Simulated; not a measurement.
# BeB5: one candidate of a structure search, part 2 of 2

Aim: relax a trial structure of BeB5 and see where it ends.

DFT PBE, scalar-relativistic, plane waves, PAW. Earlier steps stand in the parts before.

## (4) Relaxation on the finer mesh

The end of the coarse run is made exact in the group found at a tolerance of 0.06 Å and reduced to its primitive cell.

Input file input.yaml:

```yaml
crystal:
  lattice:
    - [0.0, 3.0867819556, 3.0867819556]
    - [3.0867819556, 0.0, 3.0867819556]
    - [3.0867819556, 3.0867819556, 0.0]
  atoms:
    - { symbol: Be, position: [0.5, 0.5, 0.5] }
    - { symbol: B, position: [0.1519956393, 0.5440130822, 0.1519956393] }
    - { symbol: B, position: [0.1519956393, 0.1519956393, 0.1519956393] }
    - { symbol: B, position: [0.5440130822, 0.1519956393, 0.1519956393] }
    - { symbol: B, position: [0.1519956393, 0.1519956393, 0.5440130822] }
    - { symbol: B, position: [0.0, 0.0, 0.0] }
basis:
  ecutwfc: 420
kpoints:
  mp_grid: { grid: [10, 10, 10] }
hamiltonian:
  xc: pbe
scf:
  occupations: { method: gaussian, width: 0.1 }
output:
  forces: true
  stress: true
  eigenvalues: true
  write_density: true
  write_potential: true
  elf: true
  volumetric_format: npy
relax:
  adjacent_minimum: "off"
  f_tol: 0.01
  max_steps: 80
  cell: { stress_tol: 0.05 }
```

Run with:

```bash
dft run input.yaml --threads 1 --pin off --max-ram 2048MiB --backend cpu --events-out ev --progress --plain --runs-dir out
```

Output, cut to the lines that bear on the results:

```text
Warning: RAYON_NUM_THREADS=1 ignored (pool sized by the plan → 1); use --threads N
[...]
Pseudopotentials: kind: paw
Pseudopotential: Be, paw, valence charge 2, recommended cutoff 420 eV (normal), Be.paw
Pseudopotential: B, paw, valence charge 3, recommended cutoff 420 eV (normal), B.paw
Functional definition: PBE
[...]
Crystal: 6 atoms, lattice volume = 58.823 Å³
Basis set: ecut = 420 eV, 1139 PW (Γ), exchange–correlation on 60×60×60 points (8 copies of the dense FFT grid, shifted against one another)
Bands: 15, of which v1, the nominal top of the filled ones, is band 9 counted from 1 (8 counted from 0)
Symmetry: 24 space group operations
Space group: F-43m (ITA 216), of the structure as read, at distance tolerance 3.9e-5 Å
k-points: 47 of 1000 (time reversal used)
[...]
--- Relaxed structure (2 steps of the walk, 2 accepted, 1 SCFs on fresh bases) ---
  F+E_penalty+E_count = -867.47476829 eV   max|allowed force component| = 4.854e-3 eV/Å   (the final SCF, on the basis selected at the relaxed cell)
  cell:  # Å, volume = 58.8459 Å³
    - [-5.445678860157162e-34, 3.0871806938121362, 3.0871806938121362]
    - [3.0871806938121362, 1.3661966263201298e-33, 3.0871806938121362]
    - [3.0871806938121362, 3.0871806938121362, 1.3502735887173312e-33]
  atoms:
    - { symbol: Be, position: [0.5, 0.5, 0.5] }
    - { symbol: B, position: [0.1520134758782188, 0.5439595723653435, 0.15201347587821884] }
    - { symbol: B, position: [0.1520134758782188, 0.1520134758782188, 0.1520134758782188] }
    - { symbol: B, position: [0.5439595723653435, 0.1520134758782188, 0.15201347587821884] }
    - { symbol: B, position: [0.1520134758782188, 0.1520134758782188, 0.5439595723653435] }
    - { symbol: B, position: [1.0408340855860841e-17, 1.0405413853489443e-17, 1.0409804357046543e-17] }
```

Wall time 12 s (1 thread of Arm Neoverse V2, shared host); peak memory 0.34 GiB.

Relaxation path:

```
step  E - E(step 1) (eV/cell)  largest force component (eV/Å)  pressure (GPa)  volume (Å³)
   1                   0.0000                          0.0106            0.07        58.82
   2                   0.0000                          0.0048            0.02        58.85
   3                  -0.0001                          0.0049            0.02        58.85
```

Step 1 is the start. Step 3 repeats the geometry before it on a plane-wave basis chosen anew for that cell, so its energy need not be comparable with the rows above.

Lengths and angles in the start's conventional setting:

|  | before | after | change |
| --- | --- | --- | --- |
| a (Å) | 6.174 | 6.174 | 0.0 % |
| b (Å) | 6.174 | 6.174 | 0.0 % |
| c (Å) | 6.174 | 6.174 | 0.0 % |
| volume (Å³/atom) | 9.80 | 9.81 | 0.0 % |
| shortest distance (Å) | 1.625 | 1.626 | 0.0 % |
| space group (0.01 Å) | F-43m | F-43m | same |

Forces and stress were held to the start's 24 operations: a distortion of lower symmetry was not tested.

The maps below are laid out on this run's own conventional cell (a, b, c = 6.174, 6.174, 6.174 Å).

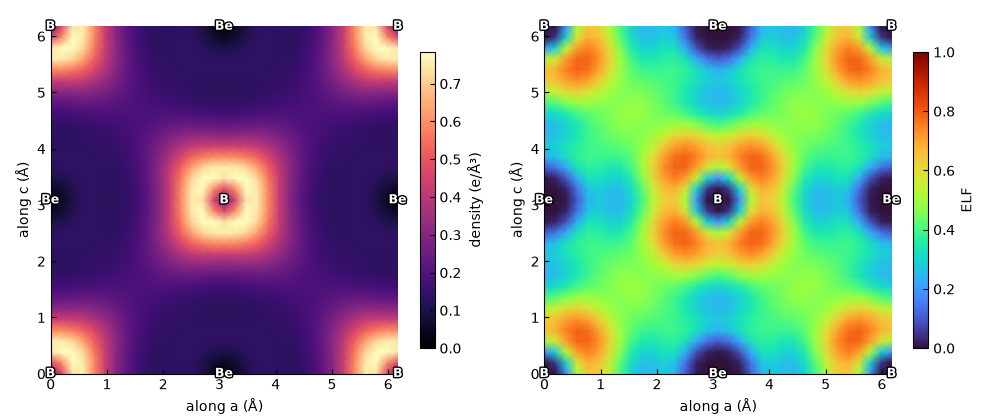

Density (left) and ELF (right) in a lattice plane of the grid's cell (edges 6.17 and 6.17 Å, at 0.000 of the third edge), which holds Be and B. Only atoms in the plane are labelled. Both are smooth fields of the valence electrons: close to the nuclei they are not physical.

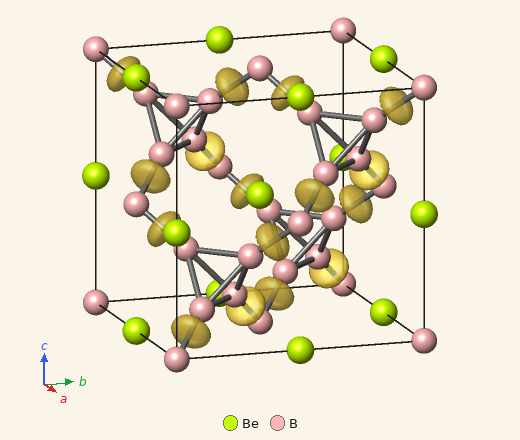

Surface of ELF = 0.85, drawn in one cell.

Outside the cores ELF peaks at 0.94 on the B–B line, 0.8 Å from B.

## (5) Results

What follows sums up all 2 parts. Changes of volume or cell count from the first structure of part 1.

| quantity | value |
| --- | --- |
| symmetry at the end (tolerance 0.05 Å) | space group F-43m (No. 216) |
| conventional cell | a = 6.174 Å, b = 6.174 Å, c = 6.174 Å, α = 90.00°, β = 90.00°, γ = 90.00° |
| volume | 9.81 Å³/atom |
| energy over the elements | +0.81 eV/atom |
| gap on the mesh | none (metal) |

**Reading.** The space group F-43m (No. 216) is kept, and the volume per atom grows by 6.7 % from the first guess. The formation energy is positive, so the separate elements lie lower. No finished test with a distortion of lower symmetry is shown, so the end may be a saddle point.
